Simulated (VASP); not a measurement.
**Single-point calculation of PbF$_{2}$**

- system: PbF$_{2}$ (Fm-3m, 3 atoms in the cell)
- method: DFT, plane waves, PAW, settings varied from a PBE run (VASP 6.6.1)

The structure was built on a prototype by a generator. The geometry comes from this level: r2SCAN (a point of a series of strains).

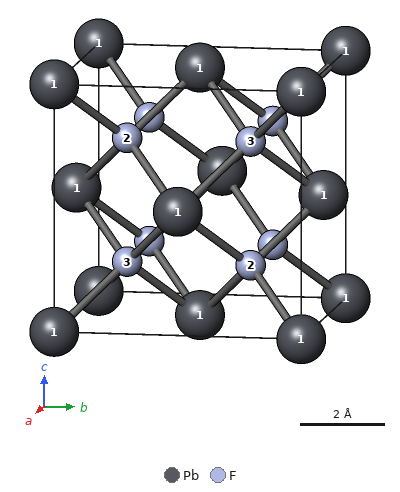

**Figure 1.** The structure (ball-and-stick view of the cell 4 times as large as that of the calculation, set on its symmetry axes, seen slightly off an axis; atoms are numbered from 1 in the order of the input). An atom can appear more than once, as a periodic image. Near neighbours in the periodic cell (some may lie outside the picture): Pb has 8 F at 2.61 Å; F has 4 Pb at 2.61 Å.

**INCAR**
```
ENCUT = 520.000000
SIGMA = 0.020000
EDIFF = 1.00e-07
PREC = Accurate
IBRION = -1
ISIF = 2
ISMEAR = -1
NBANDS = 21
NELM = 120
NSW = 0
LASPH = .TRUE.
LCHARG = .FALSE.
LWAVE = .FALSE.
ISYM = -1
METAGGA = TPSS
LREAL = Auto
```

**KPOINTS**
```
KPOINTS created by Atomic Simulation Environment
0
Gamma
4 4 4
0 0 0
```

**POSCAR**
```
Pb F
 1.0000000000000000
     0.0000000000000000    3.0169832741999998    3.0169832741999998
     3.0169832741999998    0.0000000000000000    3.0169832741999998
     3.0169832741999998    3.0169832741999998    0.0000000000000000
 Pb  F
   1   2
Cartesian
  0.0000000000000000  0.0000000000000000  0.0000000000000000
  1.5084916370999999  1.5084916370999999  1.5084916370999999
  4.5254749112999999  4.5254749112999999  4.5254749112999999
```

Machine: 1 CPU thread, shared host.

Launched with:
```bash
mpirun -np 1 vasp_std
```

**OSZICAR**
```
N       E                     dE             d eps       ncg     rms          rms(c)
DAV:   1     0.314691929216E+03    0.31469E+03   -0.14519E+04  2696   0.151E+03
DAV:   2     0.284443382788E+02   -0.28625E+03   -0.26905E+03  2856   0.430E+02
DAV:   3     0.949895435216E+00   -0.27494E+02   -0.27051E+02  3229   0.143E+02
DAV:   4     0.168596356106E+00   -0.78130E+00   -0.78061E+00  3054   0.248E+01
DAV:   5     0.145131042585E+00   -0.23465E-01   -0.23463E-01  3355   0.436E+00    0.936E+00
DAV:   6    -0.216416031495E+02   -0.21787E+02   -0.14944E+02  2688   0.128E+02    0.114E+01
DAV:   7    -0.202289554724E+02    0.14126E+01   -0.11558E+00  3234   0.107E+01    0.874E+00
DAV:   8    -0.194178790953E+02    0.81108E+00   -0.18323E+01  3355   0.295E+01    0.578E+00
DAV:   9    -0.193479397885E+02    0.69939E-01   -0.83404E-01  2696   0.560E+00    0.519E+00
DAV:  10    -0.192847550559E+02    0.63185E-01   -0.31392E-02  3526   0.115E+00    0.482E+00
DAV:  11    -0.193316887947E+02   -0.46934E-01   -0.72912E-03  3972   0.712E-01    0.514E+00
DAV:  12    -0.189857325180E+02    0.34596E+00   -0.32774E+00  3310   0.166E+01    0.217E+00
DAV:  13    -0.190019122781E+02   -0.16180E-01   -0.99254E-02  3113   0.294E+00    0.151E+00
DAV:  14    -0.189855158908E+02    0.16396E-01   -0.12352E-01  3280   0.368E+00    0.227E-01
DAV:  15    -0.189859198977E+02   -0.40401E-03   -0.56695E-03  3056   0.535E-01    0.146E-01
DAV:  16    -0.189860203235E+02   -0.10043E-03   -0.61228E-04  2870   0.336E-01    0.689E-02
DAV:  17    -0.189860303207E+02   -0.99972E-05   -0.26383E-04  2816   0.134E-01    0.199E-02
DAV:  18    -0.189860336908E+02   -0.33701E-05   -0.28167E-05  3123   0.593E-02    0.162E-02
DAV:  19    -0.189860307689E+02    0.29219E-05   -0.44138E-06  2981   0.174E-02    0.799E-03
DAV:  20    -0.189860297099E+02    0.10590E-05   -0.46425E-06  2888   0.224E-02    0.133E-03
DAV:  21    -0.189860298457E+02   -0.13579E-06   -0.20885E-07  3122   0.336E-03    0.259E-04
DAV:  22    -0.189860298442E+02    0.14561E-08   -0.18859E-08  2216   0.107E-03
   1 F= -.18986030E+02 E0= -.18986030E+02  d E =-.239454E-12
```

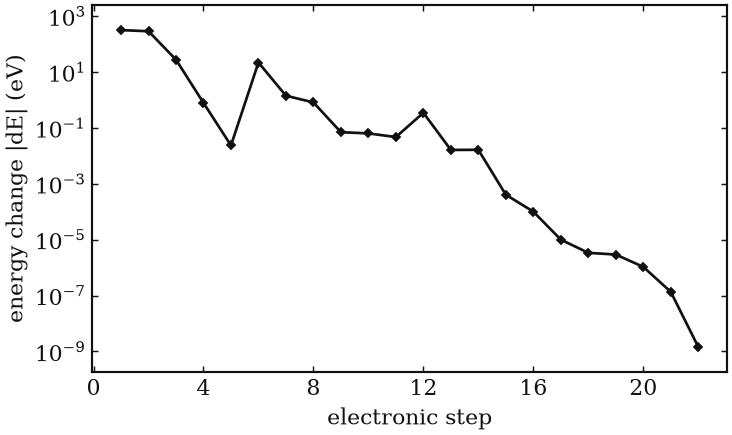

**Figure 2.** Convergence of the self-consistent field: energy change |dE| against the electronic step. It takes 22 electronic steps. The density is held fixed in the first few steps, and dE rises again when its update begins.

**Parts of OUTCAR**
```
k-points           NKPTS =     64   k-points in BZ     NKDIM =     64   number of bands    NBANDS=     21

   NELECT =      28.0000    total number of electrons

   dimension x,y,z NGX =    32 NGY =   32 NGZ =   32
   dimension x,y,z NGXF=    64 NGYF=   64 NGZF=   64

  energy-cutoff  :      520.00
  volume of cell :       54.92
      direct lattice vectors                 reciprocal lattice vectors
     0.000000000  3.016983274  3.016983274    -0.165728463  0.165728463  0.165728463
     3.016983274  0.000000000  3.016983274     0.165728463 -0.165728463  0.165728463
     3.016983274  3.016983274  0.000000000     0.165728463  0.165728463 -0.165728463

 k-points in reciprocal lattice and weights: KPOINTS created by Atomic Simulation Env
   0.00000000  0.00000000  0.00000000       0.016
   0.25000000  0.00000000  0.00000000       0.016
   0.50000000  0.00000000  0.00000000       0.016
  -0.25000000  0.00000000  0.00000000       0.016
   0.00000000  0.25000000  0.00000000       0.016
   0.25000000  0.25000000  0.00000000       0.016
   0.50000000  0.25000000  0.00000000       0.016
  -0.25000000  0.25000000  0.00000000       0.016
   0.00000000  0.50000000  0.00000000       0.016
   0.25000000  0.50000000  0.00000000       0.016
   0.50000000  0.50000000  0.00000000       0.016
  -0.25000000  0.50000000  0.00000000       0.016
   0.00000000 -0.25000000  0.00000000       0.016
   0.25000000 -0.25000000  0.00000000       0.016
   0.50000000 -0.25000000  0.00000000       0.016
  -0.25000000 -0.25000000  0.00000000       0.016
   0.00000000  0.00000000  0.25000000       0.016
   0.25000000  0.00000000  0.25000000       0.016
   0.50000000  0.00000000  0.25000000       0.016
  -0.25000000  0.00000000  0.25000000       0.016
   0.00000000  0.25000000  0.25000000       0.016
   0.25000000  0.25000000  0.25000000       0.016
   0.50000000  0.25000000  0.25000000       0.016
  -0.25000000  0.25000000  0.25000000       0.016
   0.00000000  0.50000000  0.25000000       0.016
   0.25000000  0.50000000  0.25000000       0.016
   0.50000000  0.50000000  0.25000000       0.016
  -0.25000000  0.50000000  0.25000000       0.016
   0.00000000 -0.25000000  0.25000000       0.016
   0.25000000 -0.25000000  0.25000000       0.016
   0.50000000 -0.25000000  0.25000000       0.016
  -0.25000000 -0.25000000  0.25000000       0.016
   0.00000000  0.00000000  0.50000000       0.016
   0.25000000  0.00000000  0.50000000       0.016
   0.50000000  0.00000000  0.50000000       0.016
  -0.25000000  0.00000000  0.50000000       0.016
   0.00000000  0.25000000  0.50000000       0.016
   0.25000000  0.25000000  0.50000000       0.016
   0.50000000  0.25000000  0.50000000       0.016
  -0.25000000  0.25000000  0.50000000       0.016
   0.00000000  0.50000000  0.50000000       0.016
   0.25000000  0.50000000  0.50000000       0.016
   0.50000000  0.50000000  0.50000000       0.016
  -0.25000000  0.50000000  0.50000000       0.016
   0.00000000 -0.25000000  0.50000000       0.016
   0.25000000 -0.25000000  0.50000000       0.016
   0.50000000 -0.25000000  0.50000000       0.016
  -0.25000000 -0.25000000  0.50000000       0.016
   0.00000000  0.00000000 -0.25000000       0.016
   0.25000000  0.00000000 -0.25000000       0.016
   0.50000000  0.00000000 -0.25000000       0.016
  -0.25000000  0.00000000 -0.25000000       0.016
   0.00000000  0.25000000 -0.25000000       0.016
   0.25000000  0.25000000 -0.25000000       0.016
   0.50000000  0.25000000 -0.25000000       0.016
  -0.25000000  0.25000000 -0.25000000       0.016
   0.00000000  0.50000000 -0.25000000       0.016
   0.25000000  0.50000000 -0.25000000       0.016
   0.50000000  0.50000000 -0.25000000       0.016
  -0.25000000  0.50000000 -0.25000000       0.016
   0.00000000 -0.25000000 -0.25000000       0.016
   0.25000000 -0.25000000 -0.25000000       0.016
   0.50000000 -0.25000000 -0.25000000       0.016
  -0.25000000 -0.25000000 -0.25000000       0.016

 E-fermi :   1.7346

 k-point     1 :       0.0000    0.0000    0.0000
  band No.  band energies     occupation
      1     -20.1414      2.00000
      2     -19.6296      2.00000
      3     -13.2387      2.00000
      4     -13.2387      2.00000
      5     -13.2387      2.00000
      6     -13.2004      2.00000
      7     -13.2004      2.00000
      8      -3.3789      2.00000
      9      -1.0464      2.00000
     10      -1.0464      2.00000
     11      -1.0464      2.00000
     12      -0.5592      2.00000
     13      -0.5592      2.00000
     14      -0.5592      2.00000
     15       8.0857      0.00000
     16       8.0857      0.00000
     17       8.0857      0.00000
     18      12.2420      0.00000
     19      16.4343      0.00000
     20      16.4343      0.00000
     21      18.6081      0.00000

 k-point     2 :       0.2500    0.0000    0.0000
  band No.  band energies     occupation
      1     -20.0520      2.00000
      2     -19.7091      2.00000
      3     -13.2273      2.00000
      4     -13.2273      2.00000
      5     -13.1941      2.00000
      6     -13.1941      2.00000
      7     -13.1552      2.00000
      8      -4.0209      2.00000
      9      -1.3126      2.00000
     10      -1.1299      2.00000
     11      -1.1298      2.00000
     12      -0.6436      2.00000
     13      -0.6436      2.00000
     14       0.4407      2.00000
     15       6.9217      0.00000
     16       8.4662      0.00000
     17       8.4662      0.00000
     18      14.3296      0.00000
     19      15.5549      0.00000
     20      15.5549      0.00000
     21      17.0378      0.00000

 k-point     3 :       0.5000    0.0000    0.0000
  band No.  band energies     occupation
      1     -19.9013      2.00000
      2     -19.8474      2.00000
      3     -13.2291      2.00000
      4     -13.2291      2.00000
      5     -13.1743      2.00000
      6     -13.1743      2.00000
      7     -13.0752      2.00000
      8      -4.4839      2.00000
      9      -1.5022      2.00000
     10      -1.2092      2.00000
     11      -1.2092      2.00000
     12      -0.7284      2.00000
     13      -0.7284      2.00000
     14       1.1758      2.00000
     15       6.4238      0.00000
     16       8.8529      0.00000
     17       8.8529      0.00000
     18      14.8536      0.00000
     19      15.1884      0.00000
     20      15.1884      0.00000
     21      15.4395      0.00000

 k-point     4 :      -0.2500    0.0000    0.0000
  band No.  band energies     occupation
      1     -20.0520      2.00000
      2     -19.7091      2.00000
      3     -13.2273      2.00000
      4     -13.2273      2.00000
      5     -13.1941      2.00000
      6     -13.1941      2.00000
      7     -13.1552      2.00000
      8      -4.0209      2.00000
      9      -1.3126      2.00000
     10      -1.1299      2.00000
     11      -1.1298      2.00000
     12      -0.6436      2.00000
     13      -0.6436      2.00000
     14       0.4407      2.00000
     15       6.9217      0.00000
     16       8.4662      0.00000
     17       8.4662      0.00000
     18      14.3296      0.00000
     19      15.5549      0.00000
     20      15.5549      0.00000
     21      17.0378      0.00000

 k-point     5 :       0.0000    0.2500    0.0000
  band No.  band energies     occupation
      1     -20.0520      2.00000
      2     -19.7091      2.00000
      3     -13.2273      2.00000
      4     -13.2273      2.00000
      5     -13.1941      2.00000
      6     -13.1941      2.00000
      7     -13.1552      2.00000
      8      -4.0209      2.00000
      9      -1.3126      2.00000
     10      -1.1299      2.00000
     11      -1.1298      2.00000
     12      -0.6436      2.00000
     13      -0.6436      2.00000
     14       0.4407      2.00000
     15       6.9217      0.00000
     16       8.4662      0.00000
     17       8.4662      0.00000
     18      14.3296      0.00000
     19      15.5549      0.00000
     20      15.5549      0.00000
     21      17.0378      0.00000

 [... the levels of 58 k-points are left out ...]

 k-point    64 :      -0.2500   -0.2500   -0.2500
  band No.  band energies     occupation
      1     -20.0520      2.00000
      2     -19.7091      2.00000
      3     -13.2273      2.00000
      4     -13.2273      2.00000
      5     -13.1941      2.00000
      6     -13.1941      2.00000
      7     -13.1552      2.00000
      8      -4.0209      2.00000
      9      -1.3126      2.00000
     10      -1.1298      2.00000
     11      -1.1298      2.00000
     12      -0.6436      2.00000
     13      -0.6436      2.00000
     14       0.4406      2.00000
     15       6.9217      0.00000
     16       8.4662      0.00000
     17       8.4662      0.00000
     18      14.3296      0.00000
     19      15.5549      0.00000
     20      15.5549      0.00000
     21      17.0378      0.00000

  Total       -0.9382173     -0.9382168     -0.9382176      0.0000513      0.0000518      0.0000513
  in kB      -27.3694021    -27.3693890    -27.3694121      0.0014969      0.0015103      0.0014973
  external PRESSURE =     -27.3694010 kB  Pullay stress =       0.0000000 kB

 POSITION                                       TOTAL-FORCE (eV/Angst)
 -----------------------------------------------------------------------------------
      0.00000      0.00000      0.00000         0.000001      0.000000      0.000000
      1.50849      1.50849      1.50849         0.000011      0.000011      0.000011
      4.52547      4.52547      4.52547        -0.000011     -0.000012     -0.000011
 -----------------------------------------------------------------------------------
    total drift:                                0.000001      0.000001     -0.000001

  FREE ENERGIE OF THE ION-ELECTRON SYSTEM (eV)
  ---------------------------------------------------
  free  energy   TOTEN  =       -18.9860298442 eV

  energy  without entropy=      -18.9860298442  energy(sigma->0) =      -18.98602984
```

**Key numbers**

```csv
quantity,value
outcome,converged
space group (tolerance 0.01 Å),Fm-3m (225)
electrons treated,28
free energy,−18.9860 eV
Fermi energy,1.735 eV
band gap,4.56 eV
pressure,−2.74 GPa
largest force (length of the vector),under 0.001 eV/Å
wall time,3.8 min
peak memory,0.21 GiB
```

**Notes**

Settings chosen away from the usual ones: ISYM = -1; METAGGA = TPSS; GGA = null; LREAL = Auto. These settings are looser than, or depart from, a standard set-up, so the numbers are not reference values for this system. Spin–orbit coupling is left out, which matters for Pb.

Hardware: one MPI rank of Intel Xeon Platinum 8488C. The machine was shared with other jobs.
